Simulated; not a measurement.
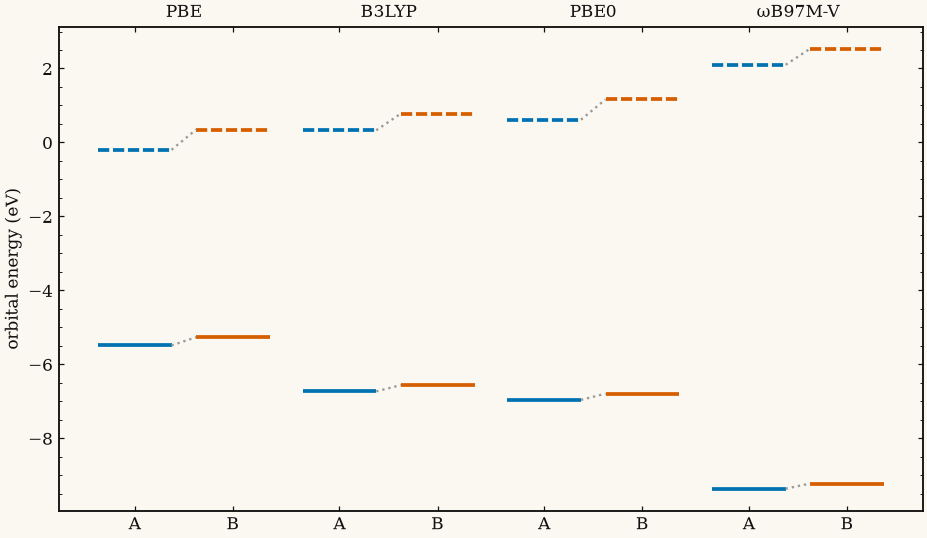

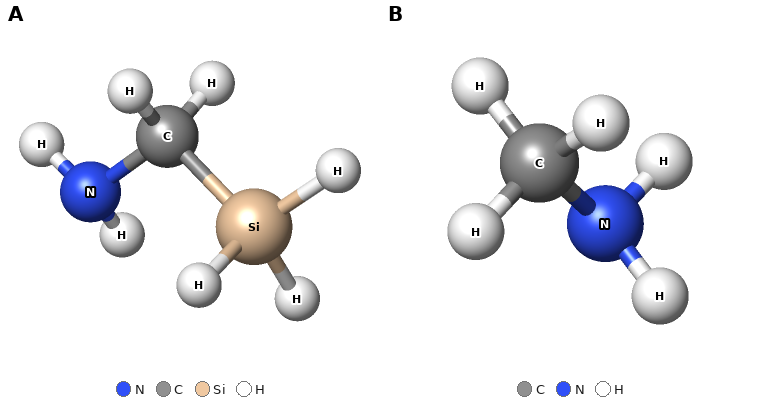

One change: A, CH₇NSi (SMILES NC[SiH3]), becomes B, CH₅N (SMILES CN). SiH₃ on C is replaced by H. HOMO (solid) and LUMO (dashed) computed in def2-TZVPP at PBE0-D4/def2-TZVP geometries, both minima by their frequencies, gas phase. Empty levels above zero depend strongly on the basis.

What does the change do to HOMO and LUMO?

PBE: the HOMO rises by 0.22 eV, the LUMO rises by 0.55 eV, and the separation goes from 5.29 to 5.61 eV. B3LYP: the HOMO rises by 0.17 eV, the LUMO rises by 0.45 eV, and the separation goes from 7.06 to 7.34 eV. PBE0: the HOMO rises by 0.17 eV, the LUMO rises by 0.55 eV, and the separation goes from 7.58 to 7.96 eV. ωB97M-V: the HOMO rises by 0.14 eV, the LUMO rises by 0.44 eV, and the separation goes from 11.46 to 11.76 eV.

Do the functionals agree on the effect?

They agree on the direction for both levels; the HOMO shift lies between 0.14 and 0.22 eV and the LUMO shift between 0.44 and 0.55 eV, while the separations themselves differ by up to 6.2 eV between functionals.
